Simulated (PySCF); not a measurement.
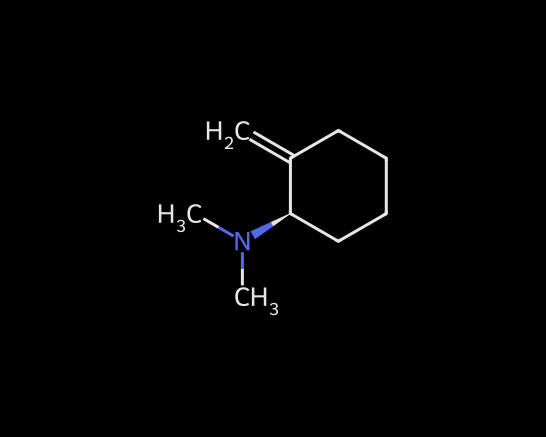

2D structure.

Transcribe the drawing into SMILES.

C=C1CCCC[C@H]1N(C)C

Give the formula, hydrogens included.

C9H17N.

An optimisation with PBE0-D3(BJ)/def2-SVP gave a structure of which point group?

C1.

More results for the same structure follow; atom numbers are the same in all pictures, views and colours differ. The geometry was computed by an optimisation with PBE0-D3(BJ)/def2-SVP. No frequency run is at hand to confirm it as a minimum.

**Geometry**

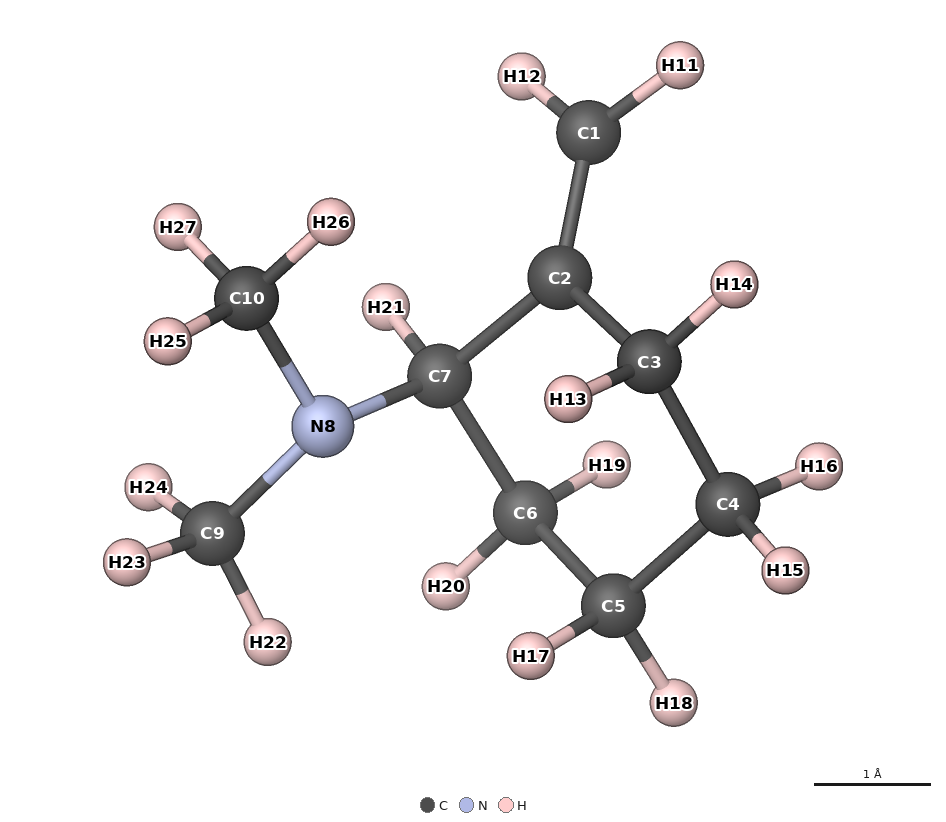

Numbered structure. No frequency run is at hand to confirm it as a minimum.

Describe the coordination of atom 4.

C4 has 4 neighbours (C3 at 1.53, C5 at 1.52, H15 at 1.10, H16 at 1.10 Å); the arrangement is tetrahedral.

Describe the coordination of atom 9.

C9 has 4 neighbours (N8 at 1.44, H22 at 1.10, H23 at 1.10, H24 at 1.11 Å); the arrangement is tetrahedral.

Describe the coordination of atom 3.

C3 has 4 neighbours (C2 at 1.50, C4 at 1.53, H13 at 1.10, H14 at 1.10 Å); the arrangement is tetrahedral.

How are the neighbours of atom 2 arranged?

C2 has 3 neighbours (C1 at 1.34, C3 at 1.50, C7 at 1.52 Å); the arrangement is trigonal planar.

What is the dihedral angle C3–C2–C7–N8?

63° in size, that is gauche.

**NMR shielding**

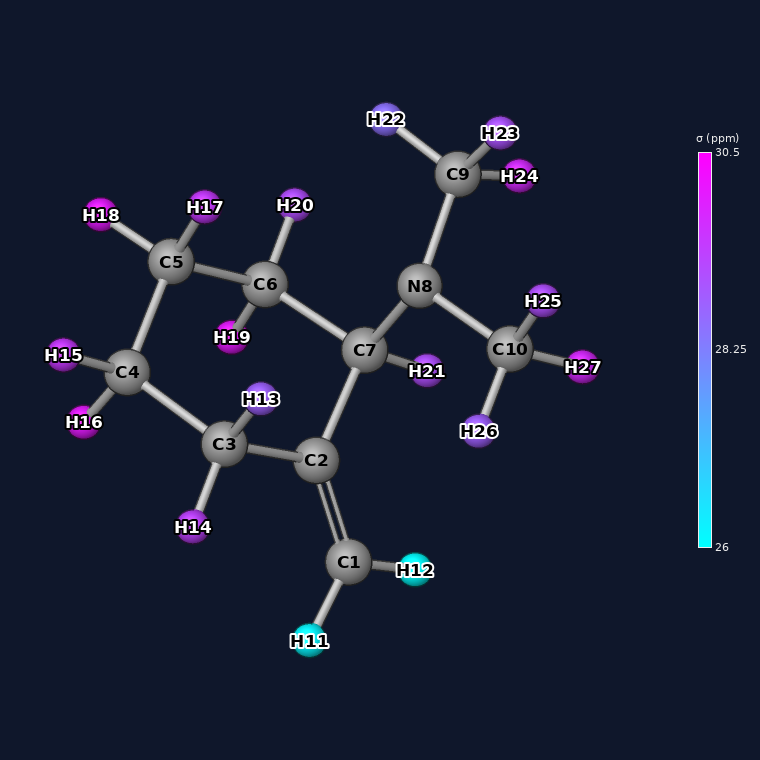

Atoms are coloured by their isotropic NMR shieldings (H only, the others grey). No frequency run is at hand to confirm it as a minimum. Level of theory: GIAO PBE0/pcSseg-1 NMR shielding, non-relativistic, IEF-PCM acetone (PySCF 2.14.0).

Give the isotropic NMR shieldings of the H atoms atom by atom.

```
atom  σ (ppm)
 H11    26.15
 H12    26.05
 H13    28.79
 H14    29.34
 H15    29.51
 H16    30.02
 H17    29.49
 H18    30.03
 H19    30.04
 H20    29.13
 H21    29.11
 H22    28.49
 H23    29.03
 H24    29.73
 H25    29.10
 H26    28.80
 H27    29.77
```

**Charges**

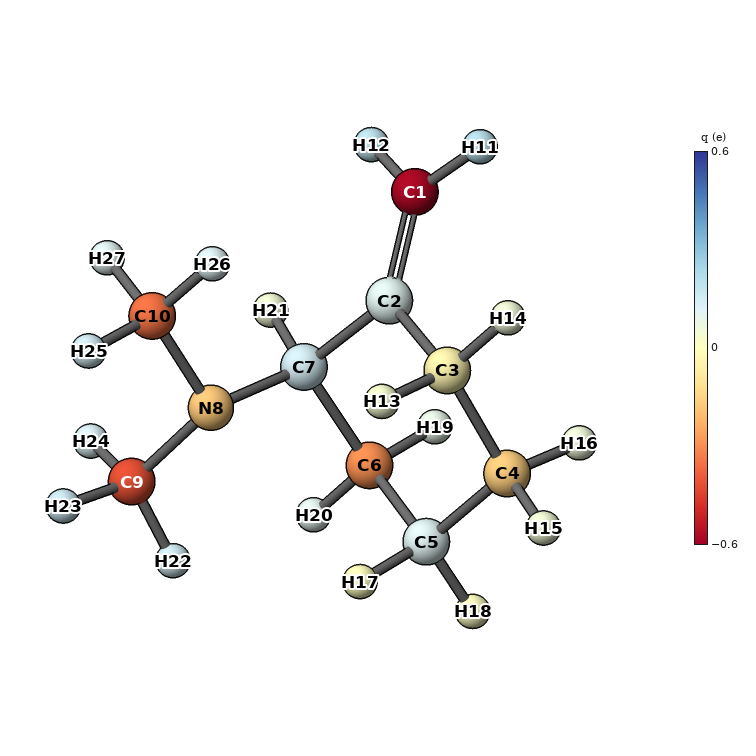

Atoms are coloured by their ESP-fitted charges. No frequency run is at hand to confirm it as a minimum. Level of theory: PBE0/pcSseg-1 in acetone (IEF-PCM) (PySCF 2.14.0).

Give the ESP-fitted charges atom by atom.

```tsv
atom	value (e)
C1	−0.57
C2	0.11
C3	−0.04
C4	−0.16
C5	0.11
C6	−0.30
C7	0.14
N8	−0.17
C9	−0.41
C10	−0.34
H11	0.20
H12	0.19
H13	0.03
H14	0.05
H15	0.05
H16	0.06
H17	0.00
H18	0.01
H19	0.09
H20	0.10
H21	0.05
H22	0.15
H23	0.16
H24	0.12
H25	0.15
H26	0.12
H27	0.11
```

**Ring current**

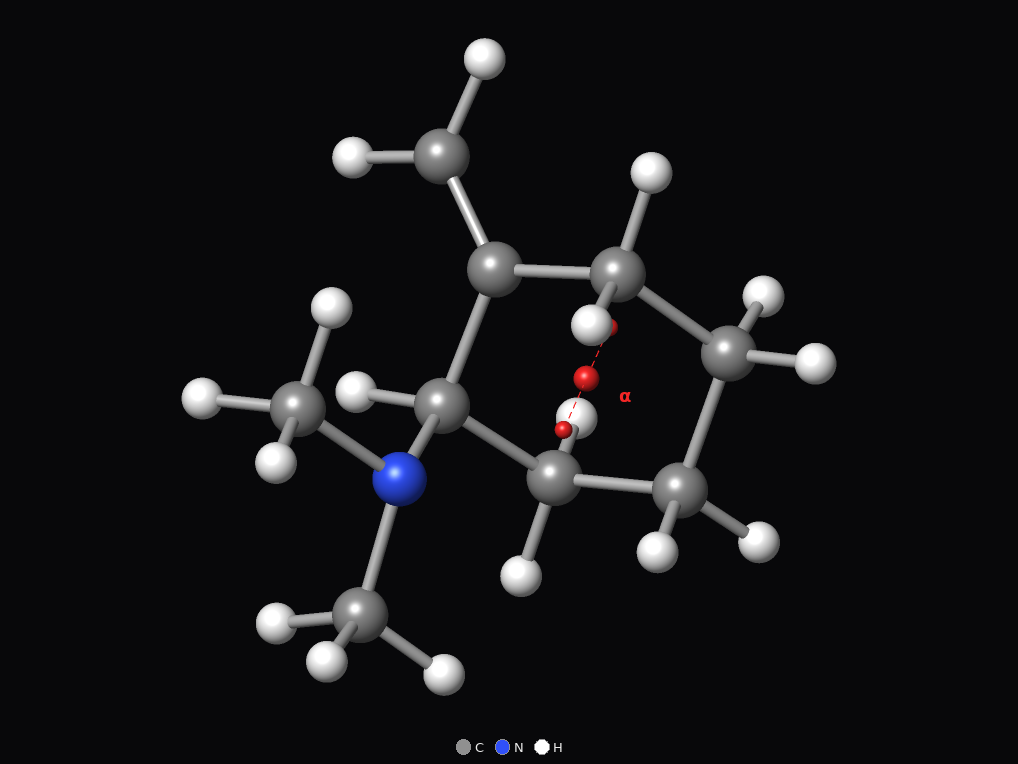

The small points mark where nucleus-independent chemical shifts (NICS) were computed: at the centre of each lettered ring and 1 Å above and below it. No frequency run is at hand to confirm it as a minimum. Method: GIAO PBE0/pcSseg-1 NMR shielding, non-relativistic, IEF-PCM benzene (PySCF 2.14.0).

Give NICS(0), NICS(1) and the out-of-plane component NICS(1)zz for each ring (means of the two sides).

| ring | members | NICS(0) | NICS(1) | NICS(1)zz |
| --- | --- | --- | --- | --- |
| α | C6 | −2.4 | −2.4 | 2.7 |

Values in ppm.

What do the values say about the ring currents?

Ring α: weak, as in a non-aromatic ring. NICS is one index among several.

Wall-clock times with 27 atoms in the input: PBE0/pcSseg-1 NMR shielding (2 runs), 68 to 71 s each; PBE0-D3(BJ)/def2-SVP geometry optimisation, 2.1 min. They ran on one thread (processor not recorded). The times give a sense of scale, and aren't a controlled comparison.
